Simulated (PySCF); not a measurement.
# C3H5B: what the fields show

Input file:

```
{"job": {"kind": "nmr", "xc": "PBE0", "basis": "pcSseg-1"}, "charge": 0, "multiplicity": 1}
C      2.252471    -0.677426    -0.259030
C      1.237438    -0.038328    -0.133165
B     -0.031974     0.752826     0.025339
C     -1.402013    -0.016011     0.124689
H      3.141160    -1.230284    -0.367664
H      0.030006     1.922258     0.086175
H     -1.499958    -0.767964    -0.657255
H     -2.276888     0.627901     0.090140
H     -1.436681    -0.566978     1.065592
```

Command:

```sh
OMP_NUM_THREADS=1 python probes_run.py task.json out
```

Geometry: GFN2-xTB.

Method: PBE0/pcSseg-1, SCF density, gas phase, non-relativistic in PySCF 2.14.0.

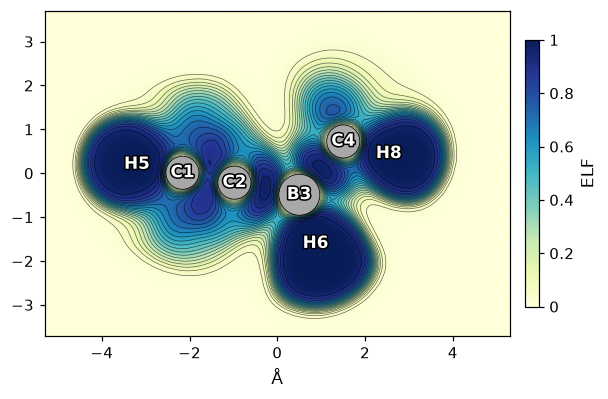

Figure 1. ELF on the plane of atoms C2, B3 and H6. Grey discs cover the atomic cores.

Q: Read the bonding off the picture.

A: Atoms in the plane: C, B and H.
C–C (1.21 Å): the ELF peaks at about 0.85 between the atoms (a short, multiple covalent bond).
C–B (1.50 Å): the ELF peaks at about 1 between the atoms, as expected for localised, covalent bonding.
C–H (1.05 Å): the ELF climbs to about 1 towards the hydrogen, as it does in any bond to H: an ordinary covalent bond to hydrogen.
C–B (1.57 Å): the ELF peaks at about 1 between the atoms (a shared electron pair).
B–H (1.17 Å): the ELF climbs to about 1 towards the hydrogen (an ordinary covalent bond to hydrogen).

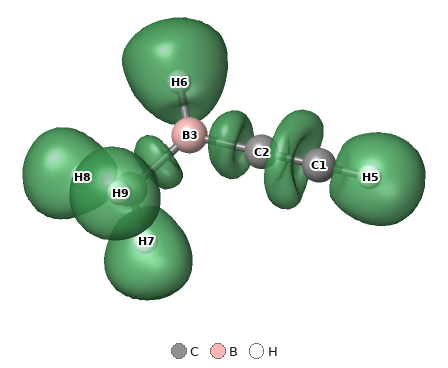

Figure 2. Isosurface of the ELF at 0.8 (green), seen at a tilt. Core shells and regions of very low density are left out.

Q: Describe the localisation domains.

A: The ELF exceeds this value in two regions between bonded B–C atoms (shared pairs), one region between bonded C–C atoms (shared pairs) and five regions around hydrogen nuclei.

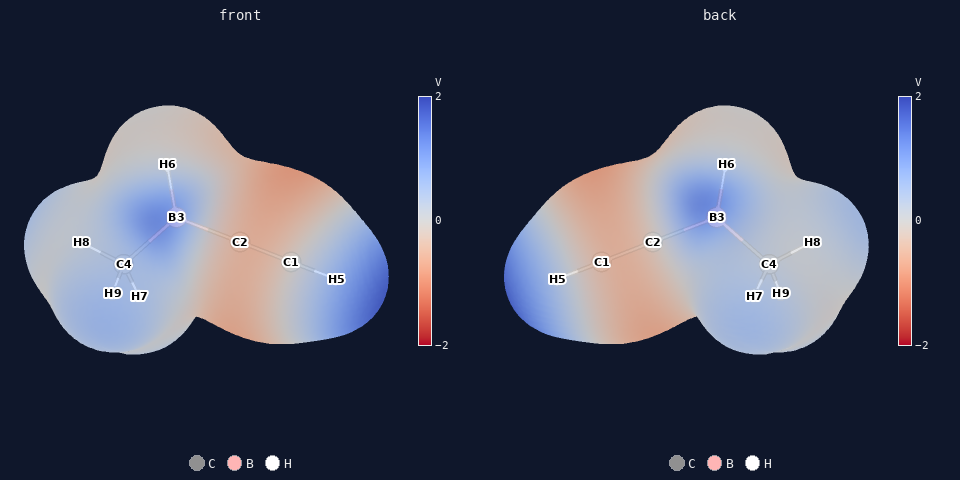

Figure 3. The electrostatic potential painted on the density surface at 0.002 e/bohr³, seen from the front and from behind; red is negative and blue positive.

Q: Where is the surface potential most negative and most positive?

A: The most negative region (about −0.8 V, or −18 kcal/mol for a unit charge) lies over C1 and C2, the most positive (about +1.7 V, or +39 kcal/mol for a unit charge) over H5.

Timing: the PBE0/pcSseg-1 NMR shielding run behind this (9 atoms in its input) took 5.4 s on one thread of Arm Neoverse V2, with a peak memory of 0.41 GiB. The host was shared with other jobs, which can slow a run.
